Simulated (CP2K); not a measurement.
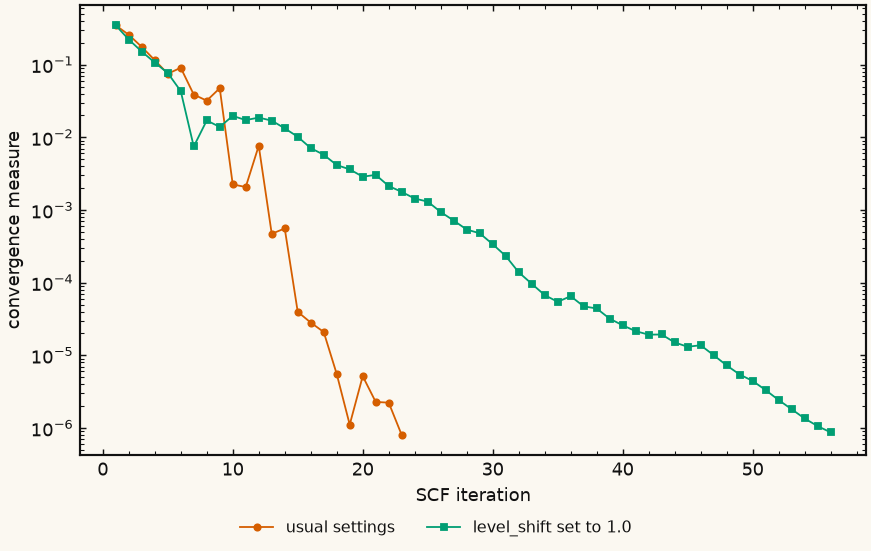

Two SCF runs that differ in one setting.
The run: C3H3O (SMILES C=C[C]=O), multiplicity 2, by UHF MNDOD in CP2K 2026.2.

> Which runs converged, and in how many iterations?

“usual settings” converged in 23 iterations. “level_shift set to 1.0” converged in 56 iterations. A level shift pushes the empty orbitals up, which shortens each step: safer, but slower. Both end at the same energy within 1 meV.

Cost: of two timed runs behind this (inputs of 7 atoms), the shorter took 0.46 s of wall time and the longer 0.56 s, on one thread of Arm Neoverse N1. The hosts were shared, so the times are rough.
